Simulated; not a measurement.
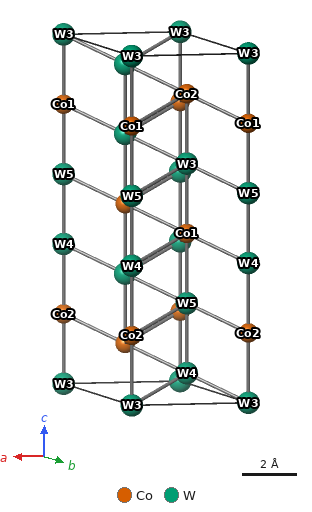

A crystal of Co₂W₃ (a generated structure, set up in R-3m) (coarse preliminary run), before the relaxation. A ball-and-stick model of the conventional cell (3 times the calculation's cell), seen from a free direction. Lengths and directions refer to the drawn axes.

Theory: DFT PBE, scalar-relativistic, plane waves, PAW.

Input
```yaml
crystal:
  lattice:
    - [2.17654456, 1.25662859, 4.44285298]
    - [-2.17654456, 1.25662859, 4.44285298]
    - [0.0, -2.51325717, 4.44285298]
  atoms:
    - { symbol: Co, position: [0.8, 0.8, 0.8], spin: -3.0 }
    - { symbol: Co, position: [0.2, 0.2, 0.2], spin: 3.0 }
    - { symbol: W, position: [0.0, 0.0, 0.0] }
    - { symbol: W, position: [0.4, 0.4, 0.4] }
    - { symbol: W, position: [0.6, 0.6, 0.6] }
basis:
  ecutwfc: 420
kpoints:
  mp_grid: { grid: [6, 6, 6] }
hamiltonian:
  xc: pbe
scf:
  occupations: { method: gaussian, width: 0.1 }
  lower_state_search: "off"
output:
  forces: true
  stress: true
  eigenvalues: true
  populations: true
magnetization:
  spin_polarized: true
relax:
  adjacent_minimum: "off"
  f_tol: 0.04
  max_steps: 70
  cell: { stress_tol: 0.4 }
```

Command:
```bash
dft run input.yaml --threads 4 --pin off --max-ram 8192MiB --backend cpu --events-out ev --progress --plain --runs-dir out
```

Q: Where does the relaxation end?

A: The largest moves relative to the cell, 0.048 Å, are those of W4 and W5. W5 goes along −c. Largest moves by element: W 0.048 Å, Co 0.023 Å. The volume changes by −3.6 %, with a = b 4.353 → 4.288 Å (−1.5 %), c 13.329 → 13.237 Å (−0.7 %). Among the contacts that change: W4–W5 2.666 → 2.551 Å, Co1–W4 2.666 → 2.605 Å, Co1–Co2 2.666 → 2.644 Å, W3–W4 2.666 → 2.645 Å. The space group stays R-3m (No. 166). After 3 accepted moves (5 points after the start) the energy has fallen by 25.7 meV per atom. The largest force component goes from 1 to 0.031 eV/Å. Pressure: −7.63 GPa at the start and 0.05 GPa at the end. The line search rejected the trial step at point 1 of the run. At 1 point the geometry stayed and the basis and grid were re-selected for the new cell (energy shift of 0.3 meV per atom at most each time). The program noted that the starting moments weren't kept.

The structure at the end:

```
Co W
1.0
     2.14397    1.23782    4.41237
    -2.14397    1.23782    4.41237
     0.00000   -2.47564    4.41237
Co W
2 3
Direct
  0.79824 0.79824 0.79824
  0.20176 0.20176 0.20176
  0.00000 0.00000 0.00000
  0.40366 0.40366 0.40366
  0.59634 0.59634 0.59634
```

After the run, drawn alike:

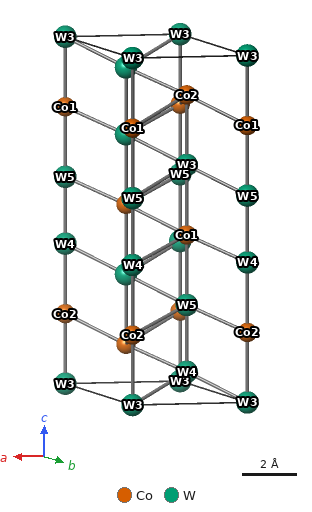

Cost: the PBE cell relaxation behind this (5 atoms in its input) took 85 s on 4 threads of Arm Neoverse V1, with a peak memory of 0.52 GiB. The host was shared, so the time is rough. The program was a development build.
